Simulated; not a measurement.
# RbAs2Rh2: one candidate structure, part 3 of 4

Aim: relax RbAs2Rh2 from this start, NaSn2As2 type (R-3m, No. 166), and see where it ends.

DFT PBE, scalar-relativistic, plane waves, PAW. Earlier steps stand in the parts before.

## (4) Relaxing cell and atoms

The input, input.yaml:

```yaml
crystal:
  lattice:
    - [1.8228987777, 1.0524511, 10.7029679833]
    - [-1.8228987777, 1.0524511, 10.7029679833]
    - [0.0, -2.1049022, 10.7029679833]
  atoms:
    - { symbol: Rb, position: [0.0, 0.0, 0.0] }
    - { symbol: As, position: [0.21103656, 0.21103656, 0.21103656] }
    - { symbol: As, position: [0.78896344, 0.78896344, 0.78896344] }
    - { symbol: Rh, position: [0.4221140068, 0.4221140068, 0.4221140068] }
    - { symbol: Rh, position: [0.5778859932, 0.5778859932, 0.5778859932] }
basis:
  ecutwfc: 420
kpoints:
  mp_grid: { grid: [12, 12, 12] }
hamiltonian:
  xc: pbe
scf:
  occupations: { method: gaussian, width: 0.1 }
output:
  forces: true
  stress: true
  eigenvalues: true
  write_density: true
  write_potential: true
  elf: true
  volumetric_format: npy
relax:
  adjacent_minimum: "off"
  f_tol: 0.01
  max_steps: 80
  cell: { stress_tol: 0.05 }
```

The run is started by

```sh
dft run input.yaml --threads 1 --pin off --max-ram 2560MiB --backend cpu --events-out ev --progress --plain --runs-dir out
```

The log of the run:

```text
Warning: RAYON_NUM_THREADS=1 ignored (pool sized by the plan → 1); use --threads N
basis.fft_grid_basis auto: the FFT boxes are laid along the combinations [[1, -1, 0], [0, 1, 0], [0, -1, 1]] of the cell's own vectors, 3.646, 10.908 and 3.646 Å long. The dense box has 25×75×25 points. Along the cell's own vectors, as sized, it would have 75×75×75, 9.00 times as many. Of the 12 symmetry operations that the crystal satisfies within crystal.symmetry.tolerance (time reversal apart; of a slab, those that keep its plane) the dense box along the cell's own vectors carries 12, and the one as laid loses 8 of those. basis.fft_grid_basis: typed keeps the cell's own vectors: state it where this run's energies or levels are differenced outside the engine with another run's, or held beside a run that keeps those vectors. Those combinations have planes normal to reciprocal vector 3, as the cell's own vectors have. Each planar average written beside output.write_density, output.write_potential has a row for each plane of the box: 25. The volumetric files lie along those combinations, not along the cell's own vectors: a cube or XSF file states them, and fields.json those of NumPy files.
Engine: dft, x86_64-unknown-linux-gnu
Pseudopotentials: kind: paw
Pseudopotential: Rb, paw, valence charge 9, recommended cutoff 420 eV (normal), Rb.paw
Pseudopotential: As, paw, valence charge 15, recommended cutoff 420 eV (normal), As.paw
Pseudopotential: Rh, paw, valence charge 17, recommended cutoff 420 eV (normal), Rh.paw
Functional definition: PBE
  parameter kappa = 0.804
  parameter beta = 0.06672455060314922
  exchange = pbe_x(kappa = kappa, mu = beta*pi^2/3)
  correlation = pbe_c(beta = beta)
Crystal: 5 atoms, lattice volume = 123.203 Å³
Basis set: ecut = 420 eV, 2357 PW (Γ), FFT grids on a1−a2, a2, −a2+a3, exchange–correlation on 50×150×50 points (8 copies of the dense FFT grid, shifted against one another)
Bands: 44, of which v1, the nominal top of the filled ones, is band 37 counted from 1 (36 counted from 0)
Symmetry: 12 space group operations
Space group: R-3m (ITA 166), of the structure as read, at distance tolerance 5.0e-5 Å
k-points: 189 of 1728
Non-local potential: Rb, projectors of the file, l = 0: 3, l = 1: 2, l = 2: 2
Non-local potential: As, projectors of the file, l = 0: 2, l = 1: 2, l = 2: 3, l = 3: 1
Non-local potential: Rh, projectors of the file, l = 0: 3, l = 1: 2, l = 2: 2, l = 3: 1
PAW form: soft (Blöchl's): semilocal exchange-correlation on the pseudo side does not see the compensation charge
PAW one-centre angular grid: Rb, 110 points (default); XC on 64 Gauss nodes
PAW one-centre angular grid: As, 590 points (default); XC on 64 Gauss nodes
PAW one-centre angular grid: Rh, 590 points (default); XC on 64 Gauss nodes
Initial density: superposition of atomic densities (neutral atoms: chi_scale 0, normalization atom), corrected by the library's trained network
Initial wavefunctions: pseudopotential atomic-orbital guess
Functional: x = pbe(κ = 0.804, μ = 0.2195149727645171), c = pbe(β = 0.06672455060314922)
SCF iter   1: F=—  HF=-25785.295158 eV  |F-HF|=—  |Δ(HF+E_count)|=         —  Δρ=4.85e-3  dr2=4.98e-2  ethr=1.77e-3  ⟨swp⟩=6.6  Hψ=31977  notcnv=0
preconditioner: auto → LDOS  [metal: Δε(μ)=0.003 eV  Ē_g=7.672 eV  σ=0.100 eV  W_gap=0.02  n_scr=38 (ndim 8)  ℏωp=19.8 eV  f_vac=0.017  D(μ)=3.29/eV (n_scr^D=24)  β→1.0]
SCF iter   2: F=—  HF=-25785.295000 eV  |F-HF|=—  |Δ(HF+E_count)|=   1.58e-4  Δρ=2.87e-3  dr2=1.09e-2  ethr=6.83e-5  ⟨swp⟩=2.0  Hψ=13448  notcnv=0  defer=80
SCF iter   3: F=—  HF=-25785.292981 eV  |F-HF|=—  |Δ(HF+E_count)|=   2.02e-3  Δρ=5.77e-4  dr2=1.07e-3  ethr=1.50e-5  ⟨swp⟩=2.4  Hψ=12997  notcnv=0  defer=80
SCF iter   4: F=—  HF=-25785.292904 eV  |F-HF|=—  |Δ(HF+E_count)|=   7.66e-5  Δρ=1.61e-4  dr2=4.64e-5  ethr=1.46e-6  ⟨swp⟩=2.0  Hψ=9675  notcnv=0  defer=80
SCF iter   5: F=—  HF=-25785.292909 eV  |F-HF|=—  |Δ(HF+E_count)|=   4.62e-6  Δρ=4.10e-5  dr2=2.44e-6  ethr=6.35e-8  ⟨swp⟩=2.0  Hψ=13461  notcnv=0  defer=80
SCF iter   6: F=—  HF=-25785.292909 eV  |F-HF|=—  |Δ(HF+E_count)|=   5.69e-7  Δρ=1.56e-5  dr2=3.31e-7  ethr=3.34e-9  ⟨swp⟩=2.0  Hψ=13460  notcnv=0  defer=80
SCF iter   7: F=-25785.292909 eV  HF=-25785.292909 eV  |F-HF|=1.18e-9  |Δ(HF+E_count)|=   1.99e-7  Δρ=4.13e-6  dr2=2.79e-8  ethr=1.37e-10  ⟨swp⟩=13.9  Hψ=61491  notcnv=0
SCF 1 converged in 7 iterations: F = -25785.292909 eV  dr2 = 2.79e-8
relax step   1: F+E_penalty+E_count = -25785.29290935 eV  Δ(F+E_penalty+E_count) = +0.000e0 eV  max|allowed force component| = 4.752e-2 eV/Å  Δτ_max = 0.0000 Å  P = -0.104 GPa  Ω = 123.203 Å³  (7 SCF iters, dr2 threshold 1.00e-7 eV, accepted)
Crystal: 5 atoms, lattice volume = 119.938 Å³
Basis set: ecut = 420 eV, 2315 PW (Γ), FFT grids on a1−a2, a2, −a2+a3, exchange–correlation on 50×150×50 points (8 copies of the dense FFT grid, shifted against one another)
Initial density: handed on by an earlier stage of this run
Initial wavefunctions: those handed on with the density
iter 1 solved again at ethr=3.79e-4 eV; its pass at ethr=3.10e-3 eV (dr2=2.77e-1 eV) is discarded
SCF iter   1: F=—  HF=-25785.312606 eV  |F-HF|=—  |Δ(HF+E_count)|=         —  Δρ=1.41e-2  dr2=2.78e-1  ethr=3.79e-4  ⟨swp⟩=1.0  Hψ=41065  notcnv=0
preconditioner: auto → LDOS  [metal: Δε(μ)=0.006 eV  Ē_g=7.671 eV  σ=0.100 eV  W_gap=0.03  n_scr=38 (ndim 8)  ℏωp=20.1 eV  f_vac=0.020  D(μ)=2.89/eV (n_scr^D=18)  β→1.0]
SCF iter   2: F=—  HF=-25785.332094 eV  |F-HF|=—  |Δ(HF+E_count)|=   1.95e-2  Δρ=1.06e-2  dr2=3.78e-1  ethr=3.79e-4  ⟨swp⟩=2.9  Hψ=16964  notcnv=0  defer=1
SCF iter   3: F=—  HF=-25785.276498 eV  |F-HF|=—  |Δ(HF+E_count)|=   5.56e-2  Δρ=1.53e-3  dr2=1.04e-3  ethr=3.79e-4  ⟨swp⟩=2.0  Hψ=12284  notcnv=0  defer=106
SCF iter   4: F=—  HF=-25785.276886 eV  |F-HF|=—  |Δ(HF+E_count)|=   3.88e-4  Δρ=4.08e-4  dr2=2.14e-4  ethr=1.43e-6  ⟨swp⟩=2.0  Hψ=14276  notcnv=0  defer=107
SCF iter   5: F=—  HF=-25785.276860 eV  |F-HF|=—  |Δ(HF+E_count)|=   2.64e-5  Δρ=1.02e-4  dr2=1.08e-5  ethr=2.94e-7  ⟨swp⟩=2.0  Hψ=13506  notcnv=0  defer=107
SCF iter   6: F=—  HF=-25785.276847 eV  |F-HF|=—  |Δ(HF+E_count)|=   1.27e-5  Δρ=2.28e-5  dr2=5.79e-7  ethr=1.48e-8  ⟨swp⟩=2.0  Hψ=10807  notcnv=0  defer=107
SCF iter   7: F=-25785.276847 eV  HF=-25785.276847 eV  |F-HF|=2.24e-8  |Δ(HF+E_count)|=   4.65e-7  Δρ=5.43e-6  dr2=6.96e-8  ethr=2.77e-10  ⟨swp⟩=12.2  Hψ=63733  notcnv=0
SCF 2 converged in 7 iterations: F = -25785.276847 eV  dr2 = 6.96e-8
relax step   2: F+E_penalty+E_count = -25785.27684745 eV  Δ(F+E_penalty+E_count) = +1.606e-2 eV  max|allowed force component| = 1.754e-1 eV/Å  Δτ_max = 0.1334 Å  P = +0.397 GPa  Ω = 119.938 Å³  energy of the carried Pulay correction = +6.638e-4 eV  (7 SCF iters, dr2 threshold 2.02e-7 eV, rejected (line search))
Crystal: 5 atoms, lattice volume = 122.375 Å³
Basis set: ecut = 420 eV, 2351 PW (Γ), FFT grids on a1−a2, a2, −a2+a3, exchange–correlation on 50×150×50 points (8 copies of the dense FFT grid, shifted against one another)
iter 1 solved again at ethr=2.17e-4 eV; its pass at ethr=3.10e-3 eV (dr2=1.58e-1 eV) is discarded
SCF iter   1: F=—  HF=-25785.317087 eV  |F-HF|=—  |Δ(HF+E_count)|=         —  Δρ=1.06e-2  dr2=1.62e-1  ethr=2.17e-4  ⟨swp⟩=1.0  Hψ=39207  notcnv=0
preconditioner: auto → LDOS  [metal: Δε(μ)=0.005 eV  Ē_g=7.688 eV  σ=0.100 eV  W_gap=0.03  n_scr=38 (ndim 8)  ℏωp=19.9 eV  f_vac=0.022  D(μ)=3.22/eV (n_scr^D=24)  β→1.0]
SCF iter   2: F=—  HF=-25785.326257 eV  |F-HF|=—  |Δ(HF+E_count)|=   9.17e-3  Δρ=7.70e-3  dr2=2.03e-1  ethr=2.17e-4  ⟨swp⟩=2.2  Hψ=16277  notcnv=0
SCF iter   3: F=—  HF=-25785.296773 eV  |F-HF|=—  |Δ(HF+E_count)|=   2.95e-2  Δρ=1.17e-3  dr2=1.01e-3  ethr=2.17e-4  ⟨swp⟩=2.0  Hψ=11960  notcnv=0
SCF iter   4: F=—  HF=-25785.296934 eV  |F-HF|=—  |Δ(HF+E_count)|=   1.61e-4  Δρ=3.59e-4  dr2=1.57e-4  ethr=1.38e-6  ⟨swp⟩=2.0  Hψ=12728  notcnv=0
SCF iter   5: F=—  HF=-25785.296917 eV  |F-HF|=—  |Δ(HF+E_count)|=   1.78e-5  Δρ=7.04e-5  dr2=5.44e-6  ethr=2.15e-7  ⟨swp⟩=2.4  Hψ=14367  notcnv=0
SCF iter   6: F=—  HF=-25785.296928 eV  |F-HF|=—  |Δ(HF+E_count)|=   1.08e-5  Δρ=1.99e-5  dr2=4.19e-7  ethr=7.45e-9  ⟨swp⟩=2.0  Hψ=11068  notcnv=0
SCF iter   7: F=—  HF=-25785.296928 eV  |F-HF|=—  |Δ(HF+E_count)|=   4.20e-7  Δρ=4.96e-6  dr2=4.82e-8  ethr=5.74e-10  ⟨swp⟩=2.0  Hψ=13650  notcnv=0
SCF iter   8: F=—  HF=-25785.296928 eV  |F-HF|=—  |Δ(HF+E_count)|=   4.81e-9  Δρ=1.65e-6  dr2=1.32e-8  ethr=6.61e-11  ⟨swp⟩=2.0  Hψ=13649  notcnv=0
SCF iter   9: F=—  HF=-25785.296928 eV  |F-HF|=—  |Δ(HF+E_count)|=   1.91e-9  Δρ=5.60e-7  dr2=5.01e-10  ethr=1.81e-11  ⟨swp⟩=2.0  Hψ=12848  notcnv=0
SCF iter  10: F=-25785.296928 eV  HF=-25785.296928 eV  |F-HF|=1.82e-11  |Δ(HF+E_count)|=  9.46e-11  Δρ=1.72e-7  dr2=2.79e-11  ethr=1.00e-12  ⟨swp⟩=7.5  Hψ=40640  notcnv=0
SCF 3 converged in 10 iterations: F = -25785.296928 eV  dr2 = 2.79e-11
relax step   3: F+E_penalty+E_count = -25785.29692800 eV  Δ(F+E_penalty+E_count) = -4.019e-3 eV  max|allowed force component| = 1.763e-2 eV/Å  Δτ_max = 0.0339 Å  P = -0.085 GPa  Ω = 122.375 Å³  energy of the carried Pulay correction = +1.667e-4 eV  (10 SCF iters, accepted)
[... 11 lines left out ...]
relax step   4: F+E_penalty+E_count = -25785.29742409 eV  Δ(F+E_penalty+E_count) = -4.961e-4 eV  max|allowed force component| = 1.881e-2 eV/Å  Δτ_max = 0.0154 Å  P = -0.021 GPa  Ω = 121.867 Å³  energy of the carried Pulay correction = +2.695e-4 eV  (6 SCF iters, dr2 threshold 5.36e-8 eV, accepted)
[... 9 lines left out ...]
relax step   5: F+E_penalty+E_count = -25785.29736672 eV  Δ(F+E_penalty+E_count) = +5.737e-5 eV  max|allowed force component| = 2.516e-2 eV/Å  Δτ_max = 0.0021 Å  P = -0.152 GPa  Ω = 121.905 Å³  energy of the carried Pulay correction = +2.619e-4 eV  (5 SCF iters, dr2 threshold 2.21e-8 eV, rejected (line search))
[... 11 lines left out ...]
relax step   6: F+E_penalty+E_count = -25785.29746524 eV  Δ(F+E_penalty+E_count) = -4.115e-5 eV  max|allowed force component| = 1.168e-2 eV/Å  Δτ_max = 0.0010 Å  P = -0.038 GPa  Ω = 121.842 Å³  energy of the carried Pulay correction = +2.746e-4 eV  (7 SCF iters, accepted)
[... 10 lines left out ...]
relax step   7: F+E_penalty+E_count = -25785.29759122 eV  Δ(F+E_penalty+E_count) = -1.260e-4 eV  max|allowed force component| = 4.565e-4 eV/Å  Δτ_max = 0.0044 Å  P = -0.002 GPa  Ω = 121.624 Å³  energy of the carried Pulay correction = +3.188e-4 eV  (6 SCF iters, dr2 threshold 8.53e-9 eV, accepted)
Initial wavefunctions: pseudopotential atomic-orbital guess (no wavefunctions were taken with the density)
iter 1 solved again at ethr=1.03e-6 eV; its pass at ethr=3.10e-3 eV (dr2=7.51e-4 eV) is discarded
SCF iter   1: F=—  HF=-25785.297273 eV  |F-HF|=—  |Δ(HF+E_count)|=         —  Δρ=1.99e-5  dr2=9.22e-8  ethr=1.03e-6  ⟨swp⟩=3.0  Hψ=49869  notcnv=0
eigensolver tolerance schedule: the retry pair's looser diagonalisation over-reported the residual by 8150.44 of it (diagonalisation noise at an unbounded share of the residual, at the tolerance the schedule requests for it); recorded, not acted on — ethr = c·dr2/N_el stays at c = 1.0e-1
SCF iter   2: F=—  HF=-25785.297290 eV  |F-HF|=—  |Δ(HF+E_count)|=   1.75e-5  Δρ=7.11e-6  dr2=1.00e-7  ethr=1.26e-10  ⟨swp⟩=4.1  Hψ=24468  notcnv=0
SCF iter   3: F=—  HF=-25785.297290 eV  |F-HF|=—  |Δ(HF+E_count)|=   3.86e-8  Δρ=2.09e-6  dr2=6.98e-9  ethr=1.26e-10  ⟨swp⟩=2.0  Hψ=13712  notcnv=0
SCF iter   4: F=—  HF=-25785.297290 eV  |F-HF|=—  |Δ(HF+E_count)|=  2.91e-11  Δρ=4.98e-7  dr2=1.39e-10  ethr=9.57e-12  ⟨swp⟩=3.0  Hψ=14736  notcnv=0
SCF iter   5: F=—  HF=-25785.297290 eV  |F-HF|=—  |Δ(HF+E_count)|=  6.55e-11  Δρ=1.77e-7  dr2=5.36e-11  ethr=1.00e-12  ⟨swp⟩=7.0  Hψ=41785  notcnv=0
SCF iter   6: F=-25785.297290 eV  HF=-25785.297290 eV  |F-HF|=7.28e-12  |Δ(HF+E_count)|=  2.18e-11  Δρ=3.63e-8  dr2=1.99e-12  ethr=1.00e-12  ⟨swp⟩=6.0  Hψ=36250  notcnv=0
SCF 8 converged in 6 iterations: F = -25785.297290 eV  dr2 = 1.99e-12
relax step   8: F+E_penalty+E_count = -25785.29729019 eV  Δ(F+E_penalty+E_count) = +3.010e-4 eV  max|allowed force component| = 5.176e-4 eV/Å  Δτ_max = 0.0000 Å  P = -0.002 GPa  Ω = 121.624 Å³  stress off target by 7.19e-3 GPa  SCF on the basis re-selected at this cell (its energy is not comparable with the rows above)  (6 SCF iters)
basis re-selected at this cell: Δ(F+E_penalty+E_count) = +3.010e-4 eV, ΔP = +0.000 GPa vs the last step (what re-selecting the basis moved, of the pressure what is left beyond the Pulay correction that the steps carried, after the strain that the cell walked since its last selection, with what the two solves' SCF thresholds leave and, on support functions, any second-order correction that the steps lacked; it is no measure of the basis error at this ecutwfc). This SCF's stress stands 7.19e-3 GPa from its target on what of the cell is left free (relax.cell.stress_tol is 5.00e-2 GPa) and its largest allowed force component is 5.18e-4 eV/Å (relax.f_tol is 1.00e-2 eV/Å): within both
SCF converged after 6 iterations
Free energy (F): -25785.297290 eV
Harris-Foulkes:  -25785.297290 eV  (|F-HF|=7.28e-12)
Internal energy: -25785.281540 eV  (E = F + TS)
E sigma→0 (E₀):  -25785.289415 eV
Entropy (-TS):   -0.015750 eV (-3.150 meV/atom)
Fermi energy:    10.123793 eV
--- Per-component energies (eV) ---
  E_band       = -1065.420358
  E_kinetic    = 1548.158692
  E_local      = -11455.318467  (includes V_loc(G=0)·N_el)
  E_nonlocal   = -449.885474
  E_hartree    = 5131.791715
  E_xc         = -730.920416
  E_vxc        = -849.821631  (∫ρ·V_xc dr)
  E_paw        = -13466.575660  (= ΣΔE_a)
  E_vpaw       = -122.138824  (= ΣTr[D̂ρ^β])
  E_aug_tail   = 0.001847  (compensation charges beyond the density's cutoff)
  E_ewald      = -6362.533777
  E_smearing   = -0.015750  (= −TS)
  E_closure    = -0.000000  (closes the sum)
  Σ components = -25785.297290   (vs F -25785.297290, Δ=0.00e0)
--- Forces (eV/Å), atoms counted from 1 ---
  atom   1  Rb     0.00000000     0.00000000     0.00000000
  atom   2  As     0.00000000     0.00000000     0.00016409
  atom   3  As    -0.00000000    -0.00000000    -0.00016409
  atom   4  Rh    -0.00000000    -0.00000000    -0.00051761
  atom   5  Rh     0.00000000     0.00000000     0.00051761
  max |Σ_I F_I| component: 5.24e-31 eV/Å
--- Stress (GPa, compression-positive) ---
        0.000695       0.000000       0.000000
        0.000000       0.000695       0.000000
        0.000000       0.000000      -0.007188
  P = ⅓ Tr σ = -0.0019 GPa (-0.019 kbar)
--- Band table (eV; the first three rows and the last of 189) ---
  k-point 0: bands = ["-67.7660", "-67.7660", "-35.7885", "-35.7885", "-35.7885", "-35.7885", "-35.5655", "-35.5654", "-25.4320", "-25.4320", "-25.4309", "-25.4309", "-25.4117", "-25.4117", "-25.4102", "-25.4102", "-25.4007", "-25.4006", "-18.0904", "-2.1933", "-1.8178", "-1.6659", "-1.6659", "-0.9266", "5.3176", "6.5790", "6.5790", "6.6310", "6.6310", "7.1227", "8.1497", "8.4668", "8.4668", "8.4843", "8.4843", "9.7133", "11.2238", "13.0782", "13.7074", "13.7074", "14.3584", "14.3584", "14.7202", "15.6006"]
  k-point 1: bands = ["-67.7660", "-67.7660", "-35.7899", "-35.7899", "-35.7889", "-35.7889", "-35.5653", "-35.5652", "-25.4321", "-25.4319", "-25.4310", "-25.4308", "-25.4117", "-25.4116", "-25.4102", "-25.4100", "-25.4007", "-25.4006", "-18.0801", "-2.1722", "-1.7838", "-1.7277", "-1.6853", "-0.8774", "5.4034", "6.5015", "6.5501", "6.6147", "6.6744", "7.1721", "8.1443", "8.4371", "8.4561", "8.4798", "8.5633", "9.7395", "11.2933", "13.0537", "13.2732", "13.5749", "13.8424", "14.2391", "14.8336", "15.2973"]
  k-point 2: bands = ["-67.7657", "-67.7657", "-35.7937", "-35.7937", "-35.7899", "-35.7898", "-35.5649", "-35.5648", "-25.4325", "-25.4317", "-25.4314", "-25.4305", "-25.4118", "-25.4114", "-25.4104", "-25.4095", "-25.4005", "-25.4003", "-18.0519", "-2.1148", "-2.0174", "-1.7377", "-1.5505", "-0.7395", "5.6093", "6.2946", "6.4174", "6.7068", "6.7897", "7.2974", "8.0841", "8.3332", "8.4460", "8.4798", "8.8234", "9.7627", "11.4644", "12.0995", "12.8335", "13.2214", "13.7200", "13.9304", "14.4872", "14.8657"]
  k-point 188: bands = ["-67.7660", "-67.7660", "-35.7885", "-35.7885", "-35.7885", "-35.7885", "-35.5655", "-35.5654", "-25.4320", "-25.4320", "-25.4309", "-25.4309", "-25.4117", "-25.4117", "-25.4102", "-25.4102", "-25.4008", "-25.4006", "-18.0904", "-2.2406", "-1.7215", "-1.6659", "-1.6659", "-0.9844", "5.3998", "6.5868", "6.5868", "6.6229", "6.6229", "7.0557", "8.1726", "8.4557", "8.4557", "8.4959", "8.4959", "9.3549", "12.0327", "12.7433", "13.7490", "13.7490", "14.2782", "14.2782", "14.5421", "15.6447"]
--- Relaxed structure (7 steps of the walk, 5 accepted, 1 SCFs on fresh bases) ---
  F+E_penalty+E_count = -25785.29729019 eV   max|allowed force component| = 5.176e-4 eV/Å   (the final SCF, on the basis selected at the relaxed cell)
  cell:  # Å, volume = 121.6239 Å³
    - [1.8202241800231662, 1.0509069203218404, 10.59689177052695]
    - [-1.8202241800231662, 1.0509069203218404, 10.59689177052695]
    - [-8.911190741491614e-33, -2.101813840643681, 10.59689177052695]
  atoms:
    - { symbol: Rb, position: [-4.3220995115461554e-20, -4.322099511546116e-20, -4.322099511546133e-20] }
    - { symbol: As, position: [0.2095302411233844, 0.2095302411233844, 0.2095302411233844] }
    - { symbol: As, position: [0.7904697588766156, 0.7904697588766156, 0.7904697588766156] }
    - { symbol: Rh, position: [0.4229945936872519, 0.4229945936872519, 0.4229945936872519] }
    - { symbol: Rh, position: [0.5770054063127478, 0.5770054063127478, 0.5770054063127478] }
```

Wall time 4.9 min (1 thread of Intel Xeon Platinum 8488C (Sapphire Rapids), shared host); peak memory 1.1 GiB.

Step by step:

| step | E - E(step 1) (eV/cell) | largest force component (eV/Å) | pressure (GPa) | volume (Å³) |
| --- | --- | --- | --- | --- |
| 1 | 0.0000 | 0.0475 | -0.10 | 123.20 |
| 2 | 0.0161 | 0.1754 | 0.40 | 119.94 |
| 3 | -0.0040 | 0.0176 | -0.08 | 122.37 |
| 4 | -0.0045 | 0.0188 | -0.02 | 121.87 |
| 5 | -0.0045 | 0.0252 | -0.15 | 121.90 |
| 6 | -0.0046 | 0.0117 | -0.04 | 121.84 |
| 7 | -0.0047 | 0.0005 | 0.00 | 121.62 |
| 8 | -0.0044 | 0.0005 | 0.00 | 121.62 |

Step 1 is the start. Step 8 repeats the geometry before it on a plane-wave basis chosen anew for that cell, so its energy need not be comparable with the rows above. Steps 2, 5 were tried and not accepted.

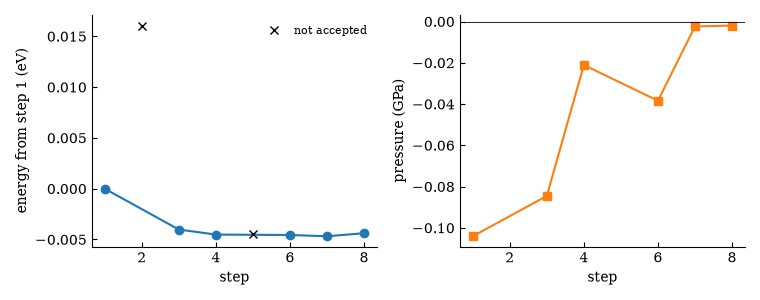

Energy and pressure along the relaxation.

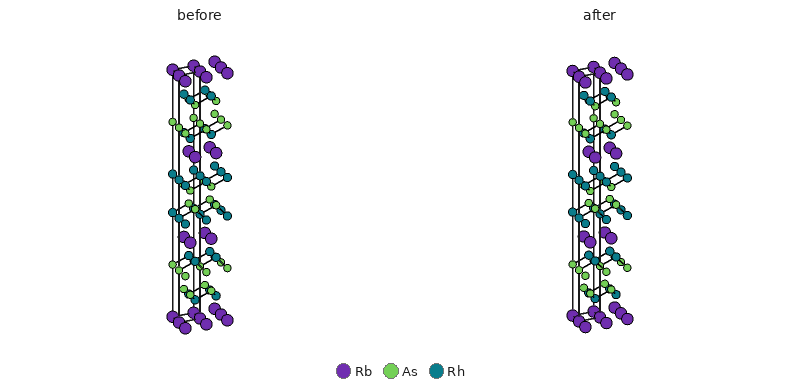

The structure before (left) and after (right) the relaxation, drawn at the same scale.

Lengths and angles in the start's conventional setting:

|  | before | after | change |
| --- | --- | --- | --- |
| a (Å) | 3.646 | 3.640 | -0.1 % |
| b (Å) | 3.646 | 3.640 | -0.1 % |
| c (Å) | 32.109 | 31.791 | -1.0 % |
| volume (Å³/atom) | 24.64 | 24.32 | -1.3 % |
| shortest distance (Å) | 2.364 | 2.366 | +0.1 % |
| space group (0.01 Å) | R-3m | R-3m | same |

The run keeps the 12 symmetry operations of the start, so it could not have lowered the symmetry.

Axes a, b and c in the maps are those of this run's conventional cell (a, b, c = 3.640, 3.640, 31.791 Å).

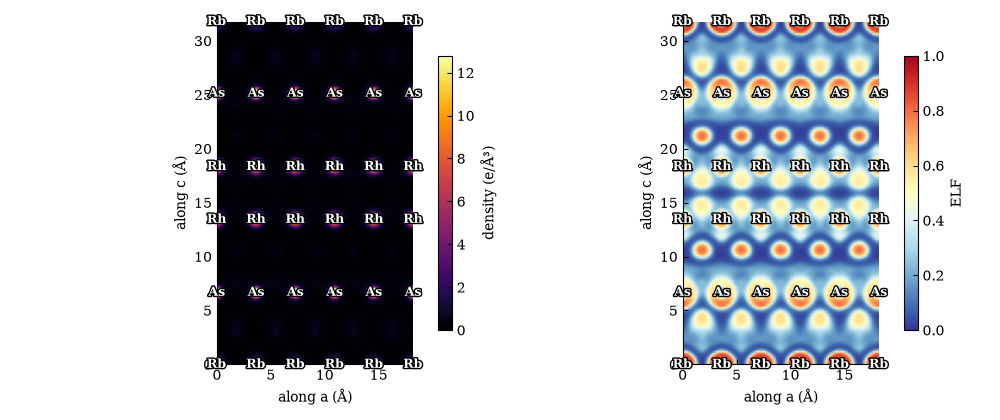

Density (left) and ELF (right) in a lattice plane of the grid's cell (edges 3.64 and 31.79 Å, at 0.000 of the third edge), which holds Rb and As and Rh. Only atoms in the plane are labelled; the density scale stops at 12.78 e/Å³. Both are smooth fields of the valence electrons: close to the nuclei they are not physical.

Maxima of ELF outside the ion cores: 0.79 beside As, off the lines to its neighbours, 1.2 Å from As.

(Part 3 of 4 ends here.)
